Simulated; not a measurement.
## Run report: PtF, single-point calculation

PtF (Cmcm, 4 atoms in the cell), computed with DFT PBE, scalar-relativistic, plane waves, PAW, no spin polarisation.

The structure was made by swapping elements on the sites of another compound; it need not be a known phase. It belongs to a series of runs on one base structure; here: SnS type (Cmcm, No. 63). Figures and captions count atoms from 1; the log counts them from 0 in places.

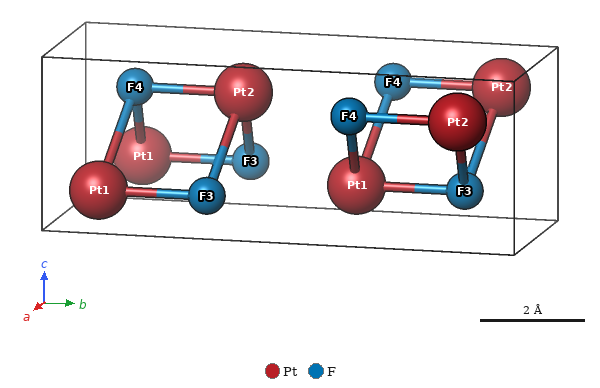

Fig. 1: The structure as given in the input (ball-and-stick view of the cell 2 times as large as that of the calculation, set on its symmetry axes, seen slightly off an axis; atoms are numbered from 1 in the order of the input).

The input:
```yaml
crystal:
  lattice:
    - [1.7014649853, -4.7089725244, 0.0]
    - [1.7014649853, 4.7089725244, 0.0]
    - [0.0, 0.0, 3.4267209468]
  atoms:
    - { symbol: Pt, position: [0.88, 0.12, 0.25] }
    - { symbol: Pt, position: [0.12, 0.88, 0.75] }
    - { symbol: F, position: [0.651, 0.349, 0.25] }
    - { symbol: F, position: [0.349, 0.651, 0.75] }
basis:
  ecutwfc: 420
kpoints:
  mp_grid: { grid: [6, 6, 6] }
hamiltonian:
  xc: pbe
scf:
  occupations: { method: gaussian, width: 0.1 }
  lower_state_search: "off"
output:
  forces: true
  stress: true
  eigenvalues: true
```

Hardware: 1 thread of Arm Neoverse V1, 24 GiB of memory available, shared host.

Launch command:
```bash
dft run input.yaml --threads 1 --pin off --max-ram 2560MiB --backend cpu --events-out ev --progress --plain --runs-dir out
```

The program's output:
```
Engine: dft, aarch64-unknown-linux-gnu
Pseudopotentials: kind: paw
Pseudopotential: Pt, paw, valence charge 18, recommended cutoff 420 eV (normal), Pt.paw
Pseudopotential: F, paw, valence charge 7, recommended cutoff 420 eV (normal), F.paw
Functional definition: PBE
  parameter kappa = 0.804
  parameter beta = 0.06672455060314922
  exchange = pbe_x(kappa = kappa, mu = beta*pi^2/3)
  correlation = pbe_c(beta = beta)
Crystal: 4 atoms, lattice volume = 54.911 Å³
Basis set: ecut = 420 eV, 1077 PW (Γ), exchange–correlation on 72×72×48 points (8 copies of the dense FFT grid, shifted against one another)
Bands: 30, of which v1, the nominal top of the filled ones, is band 25 counted from 1 (24 counted from 0)
Symmetry: 8 space group operations
Space group: Cmcm (ITA 63), of the structure as read, at distance tolerance 3.8e-5 Å
k-points: 52 of 216
Non-local potential: Pt, projectors of the file, l = 0: 3, l = 1: 2, l = 2: 2, l = 3: 1
Non-local potential: F, projectors of the file, l = 0: 2, l = 1: 2, l = 2: 1
PAW form: soft (Blöchl's): semilocal exchange-correlation on the pseudo side does not see the compensation charge
PAW one-centre angular grid: Pt, 590 points (default); XC on 64 Gauss nodes
PAW one-centre angular grid: F, 110 points (default); XC on 64 Gauss nodes
Initial density: superposition of atomic densities (neutral atoms: chi_scale 0, normalization atom), corrected by the library's trained network
Initial wavefunctions: pseudopotential atomic-orbital guess
Functional: x = pbe(κ = 0.804, μ = 0.2195149727645171), c = pbe(β = 0.06672455060314922)
SCF iter   1: F=—  HF=-26655.744021 eV  |F-HF|=—  |Δ(HF+E_count)|=         —  Δρ=1.35e-2  dr2=4.19e-2  ethr=1.77e-3  ⟨swp⟩=5.3  Hψ=5346  notcnv=0
preconditioner: auto → Kerker (q_TF=auto, 2.686 Å⁻¹)  [metal: Δε(μ)=0.006 eV  Ē_g=10.132 eV  σ=0.100 eV  W_gap=0.03  n_scr=14 (ndim 8)  ℏωp=29.2 eV  f_vac=0.000  D(μ)=8.27/eV (n_scr^D=120)]
SCF iter   2: F=—  HF=-26655.739776 eV  |F-HF|=—  |Δ(HF+E_count)|=   4.24e-3  Δρ=4.91e-3  dr2=7.67e-3  ethr=8.38e-5  ⟨swp⟩=1.0  Hψ=1976  notcnv=0
SCF iter   3: F=—  HF=-26655.738975 eV  |F-HF|=—  |Δ(HF+E_count)|=   8.01e-4  Δρ=1.10e-3  dr2=6.85e-4  ethr=1.53e-5  ⟨swp⟩=1.7  Hψ=2078  notcnv=0
SCF iter   4: F=—  HF=-26655.738941 eV  |F-HF|=—  |Δ(HF+E_count)|=   3.40e-5  Δρ=3.02e-4  dr2=8.32e-5  ethr=1.37e-6  ⟨swp⟩=2.2  Hψ=2340  notcnv=0
SCF iter   5: F=—  HF=-26655.739038 eV  |F-HF|=—  |Δ(HF+E_count)|=   9.69e-5  Δρ=1.11e-4  dr2=1.05e-5  ethr=1.66e-7  ⟨swp⟩=2.5  Hψ=2339  notcnv=0
SCF iter   6: F=—  HF=-26655.739039 eV  |F-HF|=—  |Δ(HF+E_count)|=   1.26e-6  Δρ=3.50e-5  dr2=1.12e-6  ethr=2.10e-8  ⟨swp⟩=2.2  Hψ=2210  notcnv=0
SCF iter   7: F=-26655.739039 eV  HF=-26655.739039 eV  |F-HF|=4.29e-9  |Δ(HF+E_count)|=   1.10e-7  Δρ=1.10e-5  dr2=5.69e-8  ethr=2.00e-10  ⟨swp⟩=3.0  Hψ=5762  notcnv=0
SCF 1 converged in 7 iterations: F = -26655.739039 eV  dr2 = 5.69e-8
  greatest PAW one-centre occupation: 1.000 electrons in one spin orbital (limit 2), on the Pt atom at site 1 (counted from 0), in its partial waves of l = 0
SCF converged after 7 iterations
Free energy (F): -26655.739039 eV
Harris-Foulkes:  -26655.739039 eV  (|F-HF|=4.29e-9)
Internal energy: -26655.694995 eV  (E = F + TS)
E sigma→0 (E₀):  -26655.717017 eV
Entropy (-TS):   -0.044045 eV (-11.011 meV/atom)
Fermi energy:    13.509837 eV
--- Per-component energies (eV) ---
  E_band       = -532.583135
  E_kinetic    = 1684.287880
  E_local      = -4685.863079  (includes V_loc(G=0)·N_el)
  E_nonlocal   = 553.603272
  E_hartree    = 1712.752248
  E_xc         = -676.690487
  E_vxc        = -801.483659  (∫ρ·V_xc dr)
  E_paw        = -19309.280239  (= ΣΔE_a)
  E_vpaw       = -708.631891  (= ΣTr[D̂ρ^β])
  E_aug_tail   = 0.004272  (compensation charges beyond the density's cutoff)
  E_ewald      = -5934.508860
  E_smearing   = -0.044045  (= −TS)
  E_closure    = 0.000000  (closes the sum)
  Σ components = -26655.739039   (vs F -26655.739039, Δ=0.00e0)
--- Forces (eV/Å), atoms counted from 1 ---
  atom   1  Pt     0.00000000    -2.79089429     0.00000000
  atom   2  Pt     0.00000000     2.79089429     0.00000000
  atom   3  F      0.00000000     0.36802018     0.00000000
  atom   4  F      0.00000000    -0.36802018     0.00000000
  max |Σ_I F_I| component: 3.89e-16 eV/Å
--- Stress (GPa, compression-positive) ---
        9.926630       0.000000       0.000000
        0.000000       9.158095       0.000000
        0.000000       0.000000      -0.149139
  P = ⅓ Tr σ = 6.3119 GPa (63.119 kbar)
--- Band table (eV; the first three rows and the last of 52) ---
  k-point 0: bands = ["-83.8715", "-83.8629", "-38.3626", "-38.2300", "-38.1499", "-38.0839", "-37.9760", "-37.9669", "-10.8484", "-10.5323", "6.5884", "7.4844", "7.5221", "7.9775", "8.1979", "8.3492", "9.8385", "10.3048", "10.7858", "11.1174", "11.6741", "12.0579", "12.2194", "12.3656", "12.6528", "12.8014", "13.4611", "18.4195", "19.8871", "25.0784"]
  k-point 1: bands = ["-83.8708", "-83.8634", "-38.3550", "-38.2431", "-38.1459", "-38.0918", "-37.9750", "-37.9671", "-10.8020", "-10.5274", "6.6763", "7.0665", "7.3633", "7.6347", "7.8963", "7.9385", "10.2678", "10.5315", "10.8422", "11.6582", "12.0716", "12.0978", "12.4914", "12.6228", "12.7958", "12.8299", "13.6212", "18.5476", "20.4191", "23.2100"]
  k-point 2: bands = ["-83.8691", "-83.8648", "-38.3342", "-38.2724", "-38.1383", "-38.1099", "-37.9724", "-37.9679", "-10.6928", "-10.5333", "6.4861", "6.7318", "6.9285", "7.1118", "7.3795", "7.6688", "10.5644", "10.6105", "11.5742", "12.1220", "12.2564", "12.6026", "12.7427", "13.2893", "13.4356", "13.4794", "13.9746", "18.0804", "21.4677", "21.8121"]
  k-point 51: bands = ["-83.8668", "-83.8668", "-38.3142", "-38.3142", "-38.1179", "-38.1179", "-37.9697", "-37.9697", "-10.5694", "-10.5694", "5.7533", "5.7533", "7.1990", "7.1990", "7.2222", "7.2222", "11.4338", "11.4338", "12.0299", "12.0299", "12.3755", "12.3755", "13.6838", "13.6838", "13.8305", "13.8305", "16.3786", "16.3786", "18.9322", "18.9322"]
```

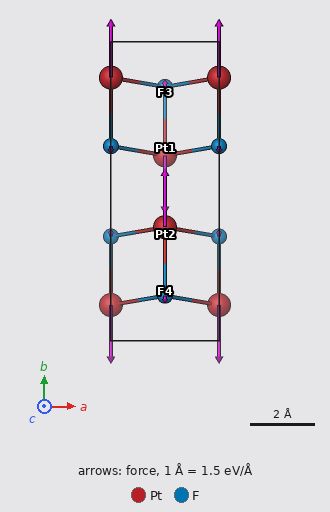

Fig. 2: Forces on the atoms as pink arrows (ball-and-stick view of the cell 2 times as large as that of the calculation, set on its symmetry axes, along the c axis; atoms are numbered from 1 in the order of the input). The largest act on Pt1, Pt2 (2.79 eV/Å). The geometry is not a stationary point of this energy.

Summary:

| quantity | value |
| --- | --- |
| outcome | converged |
| space group (tolerance 0.01 Å) | Cmcm (63) |
| electrons treated | 50 |
| free energy | −26655.7390 eV |
| Fermi energy | 13.510 eV |
| gap on the k-point mesh | none (metallic) |
| pressure | 6.31 GPa |
| largest force (length of the vector) | 2.791 eV/Å |
| wall time | 3.8 s |
| peak memory | 0.35 GiB |

Remarks:

Spin–orbit coupling is left out, which matters for Pt.
